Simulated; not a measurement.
**PC2: from a guess to a relaxed structure**

Where does this trial cell of PC2 go when cell and atoms are let free?

Method: DFT PBE, scalar-relativistic, plane waves, PAW.

## Step 1: The system as given

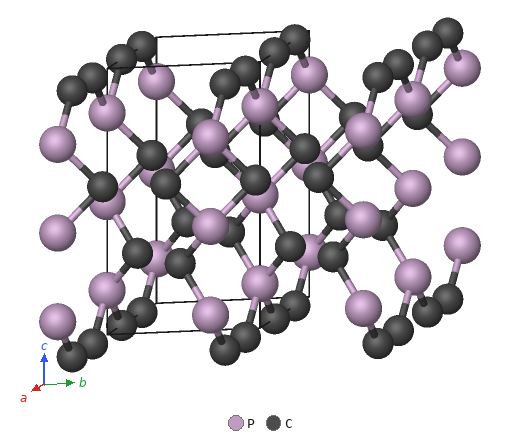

The starting structure, seen slightly off an axis (phosphorus pink, carbon dark grey). 2×2×1 cells are drawn. Atoms on the faces are drawn again on the opposite ones.

Structure file:

```xyz
9
Lattice="4.1936 0.0000 0.0000 -2.0968 3.6318 0.0000 0.0000 0.0000 7.3162" Properties=species:S:1:pos:R:3 pbc="T T T"
P     0.0000    0.0000    6.0968
P     0.0000    0.0000    3.6581
P     0.0000    0.0000    1.2194
C     1.2318    0.0000    0.0000
C    -0.6159    1.0668    4.8775
C     1.4809    2.5650    2.4387
C    -1.4809    2.5650    4.8775
C     2.9618    0.0000    0.0000
C     0.6159    1.0668    2.4387
```

Recipe of the guess: 3-, 4-connected net, elements by coordination (P6_222, No. 180). Lengths come from tabulated atomic sizes and are only a guess.

## Step 2: Probe: one point on a coarse mesh

Contents of input.yaml:

```yaml
crystal:
  lattice:
    - [4.19358857, 0.0, 0.0]
    - [-2.09679429, 3.63175424, 0.0]
    - [0.0, 0.0, 7.31618877]
  atoms:
    - { symbol: P, position: [0.0, 0.0, 0.83333333] }
    - { symbol: P, position: [0.0, 0.0, 0.5] }
    - { symbol: P, position: [0.0, 0.0, 0.16666667] }
    - { symbol: C, position: [0.29374011, 0.0, 0.0] }
    - { symbol: C, position: [0.0, 0.29374011, 0.66666667] }
    - { symbol: C, position: [0.70625989, 0.70625989, 0.33333333] }
    - { symbol: C, position: [0.0, 0.70625989, 0.66666667] }
    - { symbol: C, position: [0.70625989, 0.0, 0.0] }
    - { symbol: C, position: [0.29374011, 0.29374011, 0.33333333] }
basis:
  ecutwfc: 420
kpoints:
  mp_grid: { grid: [6, 6, 4] }
hamiltonian:
  xc: pbe
scf:
  occupations: { method: gaussian, width: 0.1 }
  lower_state_search: "off"
output:
  forces: true
  stress: true
  eigenvalues: true
```

On the command line:

```sh
dft run input.yaml --threads 1 --pin off --max-ram 2560MiB --backend cpu --events-out ev --progress --plain --runs-dir out
```

What it wrote (excerpt; [...] marks lines left out):

```text
Warning: RAYON_NUM_THREADS=1 ignored (pool sized by the plan → 1); use --threads N
[...]
Pseudopotentials: kind: paw
Pseudopotential: P, paw, valence charge 5, recommended cutoff 420 eV (normal), P.paw
Pseudopotential: C, paw, valence charge 4, recommended cutoff 420 eV (normal), C.paw
Functional definition: PBE
[...]
Crystal: 9 atoms, lattice volume = 111.426 Å³
Basis set: ecut = 420 eV, 2143 PW (Γ), exchange–correlation on 60×60×100 points (8 copies of the dense FFT grid, shifted against one another)
Bands: 29, of which v1, the nominal top of the filled ones, is band 20 counted from 1 (19 counted from 0)
Symmetry: 12 space group operations
Space group: P6222 (ITA 180), of the structure as read, at distance tolerance 4.8e-5 Å
[...]
Entropy (-TS):   -0.012583 eV (-1.398 meV/atom)
Fermi energy:    6.448194 eV
[...]
--- Forces (eV/Å), atoms counted from 1 ---
  atom   1  P     -0.00000000     0.00000000    -0.00000000
  atom   2  P      0.00000000     0.00000000     0.00000000
  atom   3  P      0.00000000     0.00000000    -0.00000000
  atom   4  C      5.40733426     0.00000000     0.00000000
  atom   5  C     -2.70366713     4.68288883     0.00000000
  atom   6  C     -2.70366712    -4.68288883     0.00000000
  atom   7  C      2.70366713    -4.68288883     0.00000000
  atom   8  C     -5.40733426    -0.00000000    -0.00000000
[...]
--- Stress (GPa, compression-positive) ---
      -25.776776      -0.000000       0.000000
       -0.000000     -25.776776      -0.000000
        0.000000       0.000000      41.671543
  P = ⅓ Tr σ = -3.2940 GPa (-32.940 kbar)
--- Band table (eV; the first three rows and the last of 21) ---
[...]
```

Wall time 6.8 s (1 thread of Arm Neoverse V1, shared host); peak memory 0.32 GiB.

Read-out: pressure -3.3 GPa, largest force 5.41 eV/Å, gap on this mesh none (metal). A cheap, loose relaxation comes first.

## Step 3: Spin check on a coarse mesh

Contents of input.yaml:

```yaml
crystal:
  lattice:
    - [4.19358857, 0.0, 0.0]
    - [-2.09679429, 3.63175424, 0.0]
    - [0.0, 0.0, 7.31618877]
  atoms:
    - { symbol: P, position: [0.0, 0.0, 0.83333333] }
    - { symbol: P, position: [0.0, 0.0, 0.5] }
    - { symbol: P, position: [0.0, 0.0, 0.16666667] }
    - { symbol: C, position: [0.29374011, 0.0, 0.0], spin: 1.0 }
    - { symbol: C, position: [0.0, 0.29374011, 0.66666667], spin: 1.0 }
    - { symbol: C, position: [0.70625989, 0.70625989, 0.33333333], spin: 1.0 }
    - { symbol: C, position: [0.0, 0.70625989, 0.66666667], spin: 1.0 }
    - { symbol: C, position: [0.70625989, 0.0, 0.0], spin: 1.0 }
    - { symbol: C, position: [0.29374011, 0.29374011, 0.33333333], spin: 1.0 }
basis:
  ecutwfc: 420
kpoints:
  mp_grid: { grid: [6, 6, 4] }
hamiltonian:
  xc: pbe
scf:
  occupations: { method: gaussian, width: 0.1 }
  lower_state_search: "off"
output:
  forces: true
  stress: true
  eigenvalues: true
  populations: true
magnetization:
  spin_polarized: true
```

On the command line:

```sh
dft run input.yaml --threads 1 --pin off --max-ram 2560MiB --backend cpu --events-out ev --progress --plain --runs-dir out
```

What it wrote (excerpt; [...] marks lines left out):

```text
[...]
SCF converged after 14 iterations
Magnetization: -0.0000 μB (19.5000 up, 19.5000 down)
Absolute magnetization: 0.0000 μB (∫|ρ↑−ρ↓|, with the PAW one-centre terms)
Spin contamination: 0.0000 ħ² per cell (⟨S²⟩ above its minimum at these occupations)
[...]
Free energy (F): -3761.360138 eV
[...]
E sigma→0 (E₀):  -3761.353846 eV
Entropy (-TS):   -0.012583 eV (-1.398 meV/atom)
Fermi energy:    6.448168 eV
[...]
--- Band table (eV; the first three rows and the last of 42) ---
[...]
--- Löwdin populations: 9 sites ---
  site symbol       q [e]    m [muB]
     0      P      3.5602    -0.0000
     1      P      3.5602    -0.0000
     2      P      3.5602    -0.0000
     3      C      4.5902    -0.0000
     4      C      4.5902    -0.0000
     5      C      4.5902    -0.0000
     6      C      4.5902    -0.0000
     7      C      4.5902    -0.0000
     8      C      4.5902    -0.0000
  spilling = 0.019954 (of n_electrons = 39.000000)
```

Run time: 29 s. Hardware: 1 thread of Arm Neoverse V1, shared host; peak memory 0.38 GiB.

Per atom:

| atom | Löwdin electrons |
| --- | --- |
| P1 | 3.56 |
| P2 | 3.56 |
| P3 | 3.56 |
| C4 | 4.59 |
| C5 | 4.59 |
| C6 | 4.59 |
| C7 | 4.59 |
| C8 | 4.59 |
| C9 | 4.59 |

The Löwdin counts miss 0.78 of the 39 electrons, which the atomic orbitals do not span, so they are no charges.

The same cell is solved with trial moments on C. The largest site moment that stays is 0.00 μB and the cell's total 0.00 μB. The workflow keeps spin only above 0.25 μB on a site, so the next run goes without spin.

[end of part 1 of 3]
